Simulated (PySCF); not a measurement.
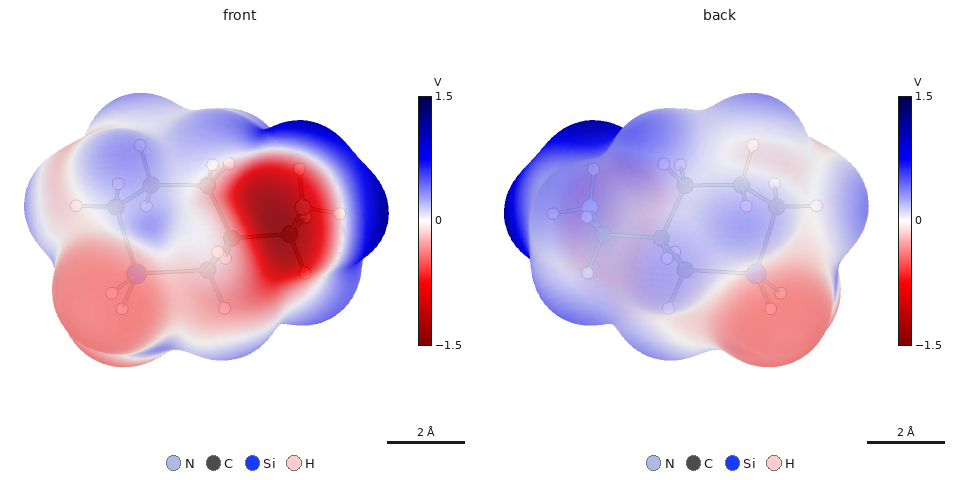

Figure. C₆H₁₅NSi. The molecular electrostatic potential painted on the density surface at 0.001 e/bohr³, seen from the front and from behind; red is negative and blue positive.

Geometry: PBE0-D3(BJ)/def2-SVP.

Level of theory: PBE0/pcSseg-1, SCF density, gas phase, non-relativistic in PySCF 2.14.0.

```yaml
atoms:
  - { symbol: N, position_ang: [-2.7186, 0.4539, 0.4159] }
  - { symbol: C, position_ang: [-2.1235, -0.3354, -0.6461] }
  - { symbol: C, position_ang: [-0.5918, -0.3083, -0.5956] }
  - { symbol: C, position_ang: [-0.0799, -0.9321, 0.7092] }
  - { symbol: C, position_ang: [1.4322, -1.1427, 0.7904] }
  - { symbol: C, position_ang: [2.2403, 0.1596, 0.8114] }
  - { symbol: Si, position_ang: [1.8132, 1.2003, -0.7019] }
  - { symbol: C, position_ang: [-0.0625, 1.1149, -0.8242] }
  - { symbol: H, position_ang: [-2.7025, -0.0541, 1.2970] }
  - { symbol: H, position_ang: [-3.6955, 0.6505, 0.2165] }
  - { symbol: H, position_ang: [-2.4553, -1.3966, -0.6568] }
  - { symbol: H, position_ang: [-2.4410, 0.0954, -1.6102] }
  - { symbol: H, position_ang: [-0.2427, -0.9533, -1.4250] }
  - { symbol: H, position_ang: [-0.5788, -1.9075, 0.8462] }
  - { symbol: H, position_ang: [-0.3983, -0.2964, 1.5561] }
  - { symbol: H, position_ang: [1.7517, -1.7640, -0.0667] }
  - { symbol: H, position_ang: [1.6607, -1.7380, 1.6910] }
  - { symbol: H, position_ang: [1.9882, 0.7413, 1.7162] }
  - { symbol: H, position_ang: [3.3215, -0.0470, 0.8647] }
  - { symbol: H, position_ang: [2.4402, 0.5876, -1.9206] }
  - { symbol: H, position_ang: [2.3118, 2.6081, -0.5874] }
  - { symbol: H, position_ang: [-0.4074, 1.4959, -1.8004] }
  - { symbol: H, position_ang: [-0.5122, 1.7755, -0.0624] }
```

**Where is the surface potential most negative and most positive?**

The most negative region (about −1.3 V) lies over N1, the most positive (about +1.1 V) over H9 and H10. N1 is a likely acceptor of a hydrogen bond.

**How polar is the molecule by this calculation?**

Its dipole moment is 2.09 D.

Cost: the PBE0/pcSseg-1 NMR shielding run behind this (23 atoms in its input) needed 90 s of wall time on one thread of Arm Neoverse N1, with a peak memory of 1 GiB. The host was shared with other jobs.
